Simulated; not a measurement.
# States layer by layer in two layers of 2H-VSe₂

The density of states of two layers of 2H-VSe₂, projected onto the atoms of each layer (LDA, 24 × 24 k-points in the plane). Symbols along the top name the layers, the dashed line is the Fermi level. The brightest or darkest 1 % of values share one colour.

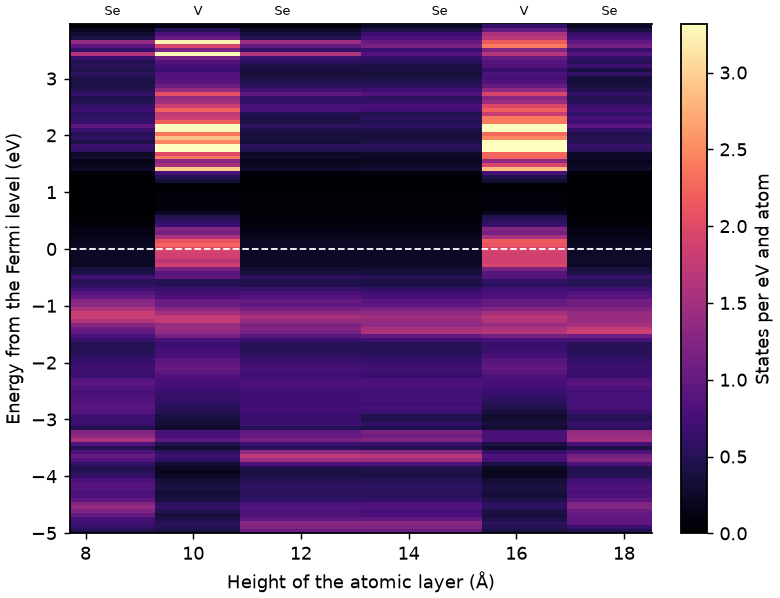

Within 1 eV of the Fermi level the V layers at 10.1 and 16.1 Å have the most states, 0.97 per eV and atom, and the Se layer at 14.6 Å the fewest, 0.29. The sheet is a model: the run doesn't tell whether it can be made.

Values given without a source come from calculations.

Cost of the run (SCF and DOS, LDA, spin-polarised, VSe2, 6 atoms, k-mesh 24×24×1, cutoff 420 eV): 86 s of wall time on 8 threads of Arm Neoverse V2, shared host.
